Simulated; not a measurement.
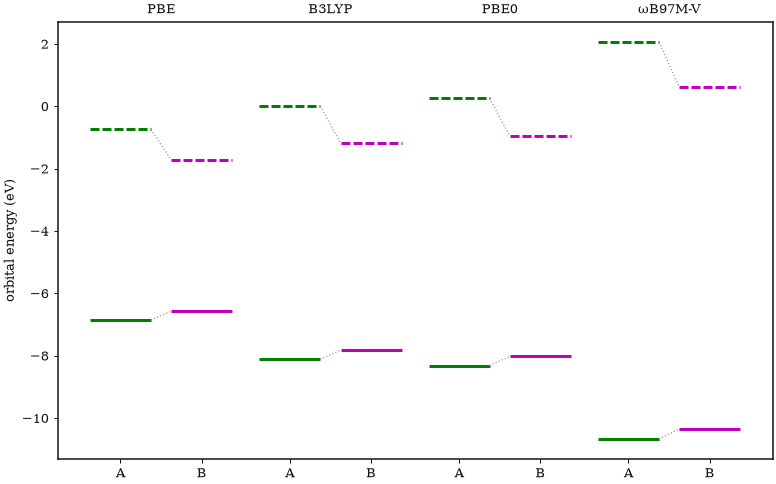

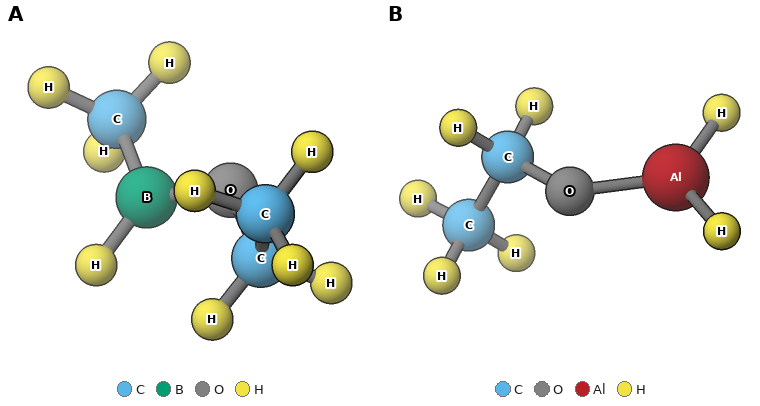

One change: A, C₃H₉BO (SMILES CBOCC), becomes B, C₂H₇AlO (SMILES CC[O][AlH2]). CH₄B (bound through B) on O is replaced by AlH₂. HOMO (solid) and LUMO (dashed) computed in def2-TZVPP at PBE0-D4/def2-TZVP geometries, both minima by their frequencies, gas phase. Empty levels above zero depend strongly on the basis.

What does the change do to HOMO and LUMO?

Answer. PBE: the HOMO rises by 0.28 eV, the LUMO falls by 0.98 eV, and the separation goes from 6.11 to 4.85 eV. B3LYP: the HOMO rises by 0.30 eV, the LUMO falls by 1.19 eV, and the separation goes from 8.12 to 6.64 eV. PBE0: the HOMO rises by 0.29 eV, the LUMO falls by 1.22 eV, and the separation goes from 8.57 to 7.06 eV. ωB97M-V: the HOMO rises by 0.33 eV, the LUMO falls by 1.45 eV, and the separation goes from 12.74 to 10.96 eV.

Do the functionals agree on the effect?

Answer. They agree on the direction for both levels; the HOMO shift lies between 0.28 and 0.33 eV and the LUMO shift between −1.45 and −0.98 eV, while the separations themselves differ by up to 6.6 eV between functionals.

Caveats: one conformer of each flexible molecule.
